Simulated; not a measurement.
## Nudged elastic band of GeH3OF2

GeH3OF2, multiplicity 2, computed with UKS revPBE-D4/def2-SVP.

One setting was made poor on purpose. It belongs to a series of runs on one base structure; here: band between the two ends. Figures and captions count atoms from 1; the log counts them from 0 in places.

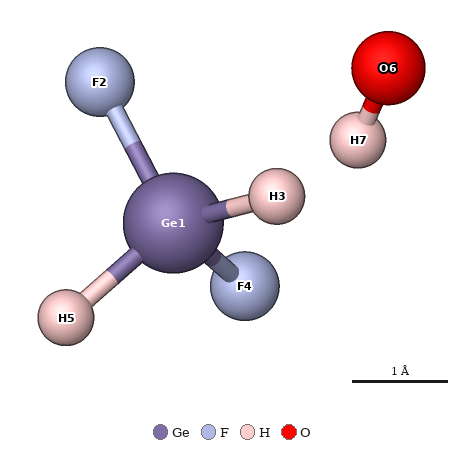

Figure 1. The input geometry (ball-and-stick view, seen at a tilt; atoms are numbered from 1 in the order of the input). Sticks mark near contacts.

Input file
```yaml
crystal:
  periodic: [false, false, false]
  atoms:
    - { symbol: Ge, position_ang: [-0.052531, -0.422484, 0.27018] }
    - { symbol: F, position_ang: [-0.801344, -1.702053, 1.203439] }
    - { symbol: H, position_ang: [1.462741, -0.359108, 0.538916] }
    - { symbol: F, position_ang: [-0.817433, 1.076897, 0.842145] }
    - { symbol: H, position_ang: [-0.539524, -0.586707, -1.188896] }
    - { symbol: O, position_ang: [0.437404, 0.381022, 3.193486] }
    - { symbol: H, position_ang: [-0.263413, 0.917433, 2.736029] }
magnetization:
  spin_polarized: true
  initial_magnetization: 1
basis:
  gaussian: { orbitals: def2-SVP }
hamiltonian:
  xc: revpbe
  dispersion: d4
neb:
  order_check: false
  images: 9
  f_tol: 0.03
  max_iterations: 60
  initial_path: linear
  final_atoms:
    - { symbol: Ge, position_ang: [-0.13623725, 0.05403308, 0.400402] }
    - { symbol: F, position_ang: [-1.336627, 0.33452606, 1.6869869] }
    - { symbol: H, position_ang: [1.07369193, 0.98491094, 0.62066091] }
    - { symbol: F, position_ang: [-0.9821087, 0.68838106, -1.00912358] }
    - { symbol: H, position_ang: [0.0071249, -1.46304201, 0.16115252] }
    - { symbol: O, position_ang: [0.84711662, -0.81679814, 2.72828724] }
    - { symbol: H, position_ang: [-0.04706051, -0.477011, 3.00693301] }
```

Machine: 4 threads of Arm Neoverse V2, 24 GiB of memory available, shared host.

Run as:
```bash
dft run input.yaml --threads 4 --pin off --max-ram 5120MiB --backend cpu --events-out ev --progress --plain --runs-dir out
```

Output
```
Engine: dft, aarch64-unknown-linux-gnu
Functional definition: revPBE
  parameter kappa = 1.245
  parameter beta = 0.06672455060314922
  exchange = pbe_x(kappa = kappa, mu = beta*pi^2/3)
  correlation = pbe_c(beta = beta)
964 factors; their error is unknown
mean field evaluation 1: about -64015.6565 eV, gradient 5.1e1 eV
mean field evaluation 2: about -63732.3855 eV, gradient 1.4e2 eV
mean field evaluation 4: about -64017.0562 eV, gradient 2.8e1 eV
mean field evaluation 8: about -64027.0501 eV, gradient 4.8e0 eV
mean field evaluation 16: about -64027.1169 eV, gradient 5.2e-3 eV
mean field evaluation 32: about -64026.8158 eV, gradient 6.2e0 eV
mean field -64027.11692370 eV, -2352.9531478073 hartree, gradient 2.2e-6 eV, S^2 0.751996; 3 other end points of the search recorded, 0 dependent functions left out
the calculation of the forces begins
reference -64027.11696058 eV, -2352.9531491626 hartree; 31, 30 occupied and 58, 59 virtual orbitals, 964 factors
964 factors; their error is unknown
mean field evaluation 64: about -64027.2006 eV, gradient 2.6e-4 eV
mean field -64027.20064470 eV, -2352.9562244973 hartree, gradient 7.7e-6 eV, S^2 0.752185; 4 other end points of the search recorded, 0 dependent functions left out
[... from here on the field's lines of each further geometry are left out, up to the last ...]
NEB iter   1: max|band force component| = 2.487e1 eV/Å  barrier→ = 6.9682 eV  barrier← = 7.0598 eV  Δτ_max = 0.1993 Å  (1341 SCF iters)
NEB iter   2: max|band force component| = 7.515e0 eV/Å  barrier→ = 1.4756 eV  barrier← = 1.5673 eV  Δτ_max = 0.2000 Å  (488 SCF iters)
NEB iter   3: max|band force component| = 3.721e0 eV/Å  barrier→ = 0.4768 eV  barrier← = 0.5684 eV  Δτ_max = 0.1959 Å  (634 SCF iters)
NEB iter   4: max|band force component| = 1.212e0 eV/Å  barrier→ = 0.1520 eV  barrier← = 0.2436 eV  Δτ_max = 0.1991 Å  (632 SCF iters)
NEB iter   5: max|band force component| = 3.902e-1 eV/Å  barrier→ = 0.1083 eV  barrier← = 0.1999 eV  CI = image 6  Δτ_max = 0.1582 Å  (651 SCF iters)
NEB iter   6: max|band force component| = 2.777e-1 eV/Å  barrier→ = 0.0984 eV  barrier← = 0.1900 eV  CI = image 6  Δτ_max = 0.1936 Å  (547 SCF iters)
NEB iter   7: max|band force component| = 4.528e-1 eV/Å  barrier→ = 0.0821 eV  barrier← = 0.1737 eV  CI = image 6  Δτ_max = 0.1014 Å  (644 SCF iters)
NEB iter   8: max|band force component| = 3.741e-1 eV/Å  barrier→ = 0.0684 eV  barrier← = 0.1600 eV  CI = image 6  Δτ_max = 0.0998 Å  (514 SCF iters)
NEB iter   9: max|band force component| = 3.292e-1 eV/Å  barrier→ = 0.0604 eV  barrier← = 0.1520 eV  CI = image 6  Δτ_max = 0.0563 Å  (582 SCF iters)
NEB iter  10: max|band force component| = 1.438e-1 eV/Å  barrier→ = 0.0573 eV  barrier← = 0.1490 eV  CI = image 6  Δτ_max = 0.1748 Å  (611 SCF iters)
NEB iter  11: max|band force component| = 2.068e-1 eV/Å  barrier→ = 0.0568 eV  barrier← = 0.1484 eV  CI = image 6  Δτ_max = 0.0637 Å  (617 SCF iters)
NEB iter  12: max|band force component| = 1.246e-1 eV/Å  barrier→ = 0.0568 eV  barrier← = 0.1484 eV  CI = image 6  Δτ_max = 0.0233 Å  (587 SCF iters)
NEB iter  13: max|band force component| = 7.585e-2 eV/Å  barrier→ = 0.0568 eV  barrier← = 0.1484 eV  CI = image 6  Δτ_max = 0.0343 Å  (590 SCF iters)
the calculation of the forces begins
reference -64027.17589632 eV, -2352.9553150112 hartree; 31, 30 occupied and 58, 59 virtual orbitals, 964 factors
964 factors; their error is unknown
mean field evaluation 2592: about -64027.0243 eV, gradient 1.6e-2 eV
mean field -64027.08527900 eV, -2352.9519848859 hartree, gradient 2.4e-7 eV, S^2 0.751825; 4 other end points of the search recorded, 0 dependent functions left out
the calculation of the forces begins
reference -64027.08531514 eV, -2352.9519862143 hartree; 31, 30 occupied and 58, 59 virtual orbitals, 964 factors
NEB iter  14: max|band force component| = 1.019e-2 eV/Å  barrier→ = 0.0568 eV  barrier← = 0.1484 eV  CI = image 6  Δτ_max = 0.0000 Å  (1501 SCF iters)
```

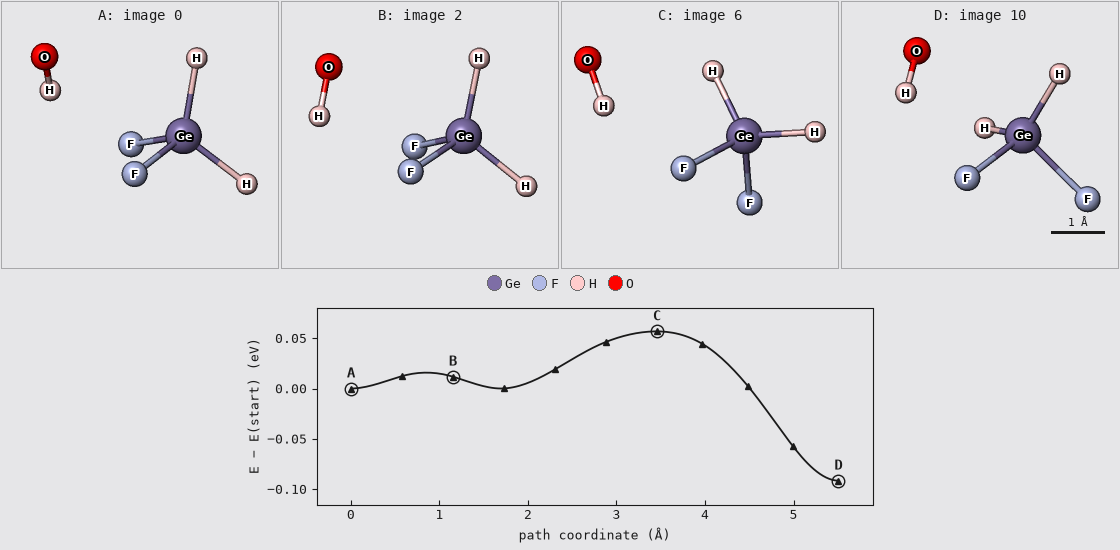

Figure 2. Images of the last band (counted from 0; ball-and-stick, seen at a tilt) above the energy along the path; the line is a cubic interpolation that uses the forces. The highest image is number 6, 0.057 eV above the start and 0.148 eV above the end (the climbing image); the end lies 0.092 eV below the start. The path is 5.51 Å long. The band converged in 14 iterations.

```
Total energy: -64027.35195189 eV, -2352.9617849340 hartree
Atom 0 at    -0.227056     0.385446     0.303126 Å, force    -0.000068    -0.002021     0.000074 eV/Å
Atom 1 at    -1.172236    -0.648681     1.394684 Å, force     0.000306     0.000926    -0.002437 eV/Å
Atom 2 at     1.225918     0.425121     0.807388 Å, force    -0.000385     0.000253    -0.000597 eV/Å
Atom 3 at    -0.935710     1.974838     0.523501 Å, force    -0.000480     0.001132     0.000144 eV/Å
Atom 4 at    -0.551324    -0.092260    -1.129906 Å, force     0.000070     0.000028     0.002066 eV/Å
Atom 5 at     1.026111    -1.406319     2.959410 Å, force    -0.000048    -0.000696     0.000413 eV/Å
Atom 6 at     0.060197    -1.333145     2.737095 Å, force     0.000606     0.000379     0.000336 eV/Å
Dipole moment:     0.086089    -0.062199    -0.431991 e Å
this run last wrote the band of iteration 14 to [file]
```

The last band as extended XYZ (Å, eV, eV/Å)
```
7
Properties=species:S:1:pos:R:3:forces:R:3 image=0 energy=-64027.40869
Ge   -0.0525   -0.4225    0.2702    0.0014   0.0058   0.0044
F    -0.8013   -1.7021    1.2034    0.0011  -0.0020   0.0028
H     1.4627   -0.3591    0.5389   -0.0050  -0.0004   0.0019
F    -0.8174    1.0769    0.8421    0.0038  -0.0062  -0.0021
H    -0.5395   -0.5867   -1.1889   -0.0010   0.0025  -0.0037
O     0.4374    0.3810    3.1935    0.0012  -0.0017  -0.0025
H    -0.2634    0.9174    2.7360   -0.0015   0.0021  -0.0008
7
Properties=species:S:1:pos:R:3:forces:R:3 image=1 energy=-64027.39642
Ge   -0.0277   -0.2899    0.2588   -0.0042   0.0057   0.0072
F    -0.7748   -1.4967    1.3027    0.0016  -0.0073  -0.0040
H     1.5043   -0.2802    0.4099    0.0043   0.0019  -0.0008
F    -0.7251    1.2461    0.7903   -0.0006  -0.0107   0.0034
H    -0.6139   -0.5398   -1.1531   -0.0013   0.0011  -0.0036
O     0.4832    0.1401    3.0588    0.0038  -0.0170   0.0029
H    -0.4200    0.5254    2.9280   -0.0037   0.0263  -0.0051
7
Properties=species:S:1:pos:R:3:forces:R:3 image=2 energy=-64027.39691
Ge   -0.0470   -0.1946    0.2360   -0.0023   0.0109  -0.0056
F    -0.8160   -1.4021    1.2755   -0.0018   0.0116   0.0063
H     1.4860   -0.2577    0.3661   -0.0004  -0.0030   0.0045
F    -0.6794    1.3451    0.8104    0.0038  -0.0057  -0.0098
H    -0.6647   -0.4083   -1.1690    0.0012  -0.0004   0.0080
O     0.5367    0.2871    3.0459   -0.0052   0.0119  -0.0085
H    -0.3898   -0.0644    3.0304    0.0045  -0.0252   0.0051
7
Properties=species:S:1:pos:R:3:forces:R:3 image=3 energy=-64027.40861
Ge   -0.1003   -0.0518    0.2078    0.0053  -0.0055   0.0025
F    -0.8927   -1.2273    1.2801    0.0002  -0.0024  -0.0006
H     1.4241   -0.1161    0.4163    0.0000  -0.0012  -0.0017
F    -0.7293    1.5087    0.6947   -0.0022   0.0048   0.0032
H    -0.6702   -0.3510   -1.1988   -0.0017   0.0012  -0.0019
O     0.5722    0.0771    3.2112   -0.0019   0.0004  -0.0006
H    -0.1779   -0.5347    2.9840    0.0003   0.0028  -0.0008
7
Properties=species:S:1:pos:R:3:forces:R:3 image=4 energy=-64027.38974
Ge   -0.1582    0.0966    0.1964    0.0035  -0.0073   0.0017
F    -1.0084   -1.0433    1.2611    0.0079  -0.0186  -0.0088
H     1.3450    0.0728    0.5244    0.0063  -0.0142  -0.0112
F    -0.8214    1.6648    0.6096    0.0076  -0.0050   0.0246
H    -0.6316   -0.2567   -1.2318   -0.0083   0.0130  -0.0036
O     0.7544   -0.3853    3.2945   -0.0133   0.0254  -0.0019
H    -0.0538   -0.8439    2.9411   -0.0037   0.0067  -0.0009
7
Properties=species:S:1:pos:R:3:forces:R:3 image=5 energy=-64027.36242
Ge   -0.2021    0.2472    0.2250    0.0005  -0.0038  -0.0018
F    -1.1028   -0.8447    1.2976    0.0043  -0.0121  -0.0083
H     1.2755    0.2529    0.6533    0.0034  -0.0104  -0.0080
F    -0.8901    1.8263    0.5532    0.0048  -0.0039   0.0155
H    -0.5977   -0.1597   -1.2118   -0.0058   0.0099  -0.0049
O     0.9254   -0.9131    3.2173   -0.0060   0.0168   0.0069
H     0.0176   -1.1040    2.8607   -0.0013   0.0035   0.0007
7
Properties=species:S:1:pos:R:3:forces:R:3 image=6 energy=-64027.35192
Ge   -0.2271    0.3854    0.3031   -0.0001  -0.0020   0.0001
F    -1.1722   -0.6487    1.3947    0.0003   0.0009  -0.0024
H     1.2259    0.4251    0.8074   -0.0004   0.0003  -0.0006
F    -0.9357    1.9748    0.5235   -0.0005   0.0011   0.0001
H    -0.5513   -0.0923   -1.1299    0.0001   0.0000   0.0021
O     1.0261   -1.4063    2.9594    0.0000  -0.0007   0.0004
H     0.0602   -1.3331    2.7371    0.0006   0.0004   0.0003
7
Properties=species:S:1:pos:R:3:forces:R:3 image=7 energy=-64027.36426
Ge   -0.2323    0.4866    0.4204   -0.0005   0.0059   0.0050
F    -1.2107   -0.4935    1.5323   -0.0037   0.0148   0.0172
H     1.2099    0.5614    0.9507   -0.0021   0.0148   0.0138
F    -0.9457    2.0832    0.5668   -0.0043   0.0018  -0.0192
H    -0.5201   -0.0428   -1.0019    0.0098  -0.0181   0.0111
O     1.0452   -1.7629    2.5584    0.0021  -0.0161  -0.0237
H     0.0797   -1.5270    2.5688   -0.0012  -0.0031  -0.0041
7
Properties=species:S:1:pos:R:3:forces:R:3 image=8 energy=-64027.40594
Ge   -0.2207    0.5410    0.5560    0.0029   0.0006   0.0161
F    -1.2228   -0.3739    1.7033   -0.0036   0.0267   0.0359
H     1.2119    0.6628    1.1047   -0.0018   0.0255   0.0293
F    -0.9402    2.1418    0.6203   -0.0067  -0.0001  -0.0342
H    -0.4840   -0.0418   -0.8494    0.0204  -0.0396   0.0259
O     0.9986   -1.9515    2.0943   -0.0089  -0.0092  -0.0589
H     0.0830   -1.6733    2.3661   -0.0024  -0.0040  -0.0142
7
Properties=species:S:1:pos:R:3:forces:R:3 image=9 energy=-64027.46612
Ge   -0.1914    0.5521    0.6957    0.0059  -0.0055   0.0179
F    -1.2137   -0.2966    1.8795   -0.0005   0.0230   0.0386
H     1.2291    0.7244    1.2674    0.0000   0.0209   0.0308
F    -0.9177    2.1544    0.6811   -0.0032  -0.0096  -0.0325
H    -0.4372   -0.0694   -0.6949    0.0214  -0.0434   0.0301
O     0.8952   -1.9778    1.6289   -0.0192   0.0161  -0.0641
H     0.0616   -1.7822    2.1376   -0.0044  -0.0015  -0.0208
7
Properties=species:S:1:pos:R:3:forces:R:3 image=10 energy=-64027.50030
Ge   -0.1444    0.5572    0.8395    0.0009  -0.0154   0.0049
F    -1.1485   -0.2564    2.0661   -0.0023   0.0027   0.0023
H     1.2681    0.7934    1.4123    0.0096   0.0028   0.0015
F    -0.9054    2.1446    0.7638   -0.0063   0.0094  -0.0008
H    -0.3918   -0.0971   -0.5353   -0.0006   0.0010  -0.0100
O     0.7554   -1.9331    1.2044    0.0040   0.0052  -0.0041
H    -0.0076   -1.9036    1.8444   -0.0053  -0.0058   0.0061
```

Results in brief

```csv
quantity,value
outcome,converged
"highest image above the start",0.057 eV
"highest image above the end",0.148 eV
wall time,4.7 min (CPU time 18 min)
peak memory,0.21 GiB
```

Notes

A deliberately poor setting: straight start. Whether the highest image is a saddle point, and of what order, was not checked.
